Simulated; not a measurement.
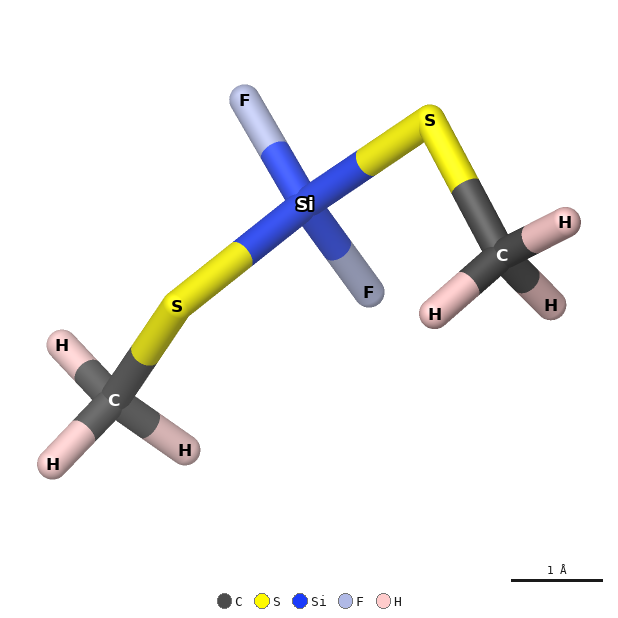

The picture shows the input geometry.

Input file:

```yaml
crystal:
  periodic: [false, false, false]
  atoms:
    - {symbol: C, position_ang: [-2.079982, 1.501772, -0.054775]}
    - {symbol: S, position_ang: [-0.528181, 1.167683, 0.837707]}
    - {symbol: Si, position_ang: [0.677990, 0.462341, -0.726631]}
    - {symbol: F, position_ang: [1.195219, 1.623716, -1.674421]}
    - {symbol: F, position_ang: [-0.212557, -0.471105, -1.659609]}
    - {symbol: S, position_ang: [2.370289, -0.520918, 0.013022]}
    - {symbol: C, position_ang: [1.551426, -1.917241, 0.847880]}
    - {symbol: H, position_ang: [-2.814290, 1.770815, 0.703332]}
    - {symbol: H, position_ang: [-1.958020, 2.334711, -0.744995]}
    - {symbol: H, position_ang: [-2.419115, 0.615513, -0.586998]}
    - {symbol: H, position_ang: [0.842069, -1.563540, 1.594012]}
    - {symbol: H, position_ang: [1.052115, -2.559821, 0.125028]}
    - {symbol: H, position_ang: [2.343437, -2.478827, 1.341347]}
basis:
  gaussian: {orbitals: "6-31G*"}
hamiltonian: {xc: {name: BLYP}}
md: {timestep: 0.5 fs, n_steps: 30, ensemble: nvt_nose_hoover, temperature: 500, initial_velocities: maxwell_boltzmann, seed: 862}
```

Command:

```sh
dft run in.yaml --threads 4 --pin off --events-out ev --progress --plain --max-ram 11315MiB
```

What the program printed (its end):

```
mean field -37154.88590226 eV, -1365.4168724220 hartree, gradient 1.9e-5 eV, S^2 0.000000; 1 other end points of the search recorded, 0 dependent functions left out
the calculation of the forces begins
reference -37154.88626069 eV, -1365.4168855938 hartree; 41, 41 occupied and 88, 88 virtual orbitals, 1480 factors
md step    30: t =    15.00 fs  T =   305.8 K  F+E_penalty+E_count = -37154.88590226 eV  E_kin = 0.434819 eV  conserved = -37154.45409908 eV  (31 SCF iters)
Total energy: -37154.88626069 eV, -1365.4168855938 hartree
Atom 0 at    -2.146310     1.480650    -0.015098 Å, force    -0.713134     0.938106    -1.064965 eV/Å
Atom 1 at    -0.549447     1.141038     0.889539 Å, force     0.248593    -0.151032    -0.430429 eV/Å
Atom 2 at     0.712622     0.470743    -0.732138 Å, force    -1.808231     0.095615    -1.234808 eV/Å
Atom 3 at     1.284377     1.637067    -1.722241 Å, force    -0.226217    -0.092170     0.307436 eV/Å
Atom 4 at    -0.230882    -0.472505    -1.735040 Å, force     0.584466     0.683003     0.692139 eV/Å
Atom 5 at     2.377402    -0.493768    -0.030774 Å, force     0.707012    -1.668400     1.114275 eV/Å
Atom 6 at     1.500467    -1.929427     0.951719 Å, force    -0.497009     0.452194     0.305745 eV/Å
Atom 7 at    -2.761807     2.025922     0.778192 Å, force     0.534848    -0.320976    -1.194856 eV/Å
Atom 8 at    -1.923735     2.149404    -0.980982 Å, force    -0.720335    -1.161109     2.047018 eV/Å
Atom 9 at    -2.720857     0.549366    -0.325102 Å, force     0.797757     0.795423     0.292515 eV/Å
Atom 10 at     0.780252    -1.529124     1.715932 Å, force     0.668895    -0.045010    -0.510274 eV/Å
Atom 11 at     0.947503    -2.629676     0.313422 Å, force     0.004072     0.265237    -0.479907 eV/Å
Atom 12 at     2.272635    -2.525540     1.441003 Å, force     0.419281     0.209118     0.156111 eV/Å
Dipole moment:    -0.359323    -0.261996     0.295896 e Å
```

Self-consistency was reached.

Timing: the calculation behind this (13 atoms in its input) took 58 s of wall time on 4 threads of AMD EPYC 7R43. The host was shared, and the program was a development build.
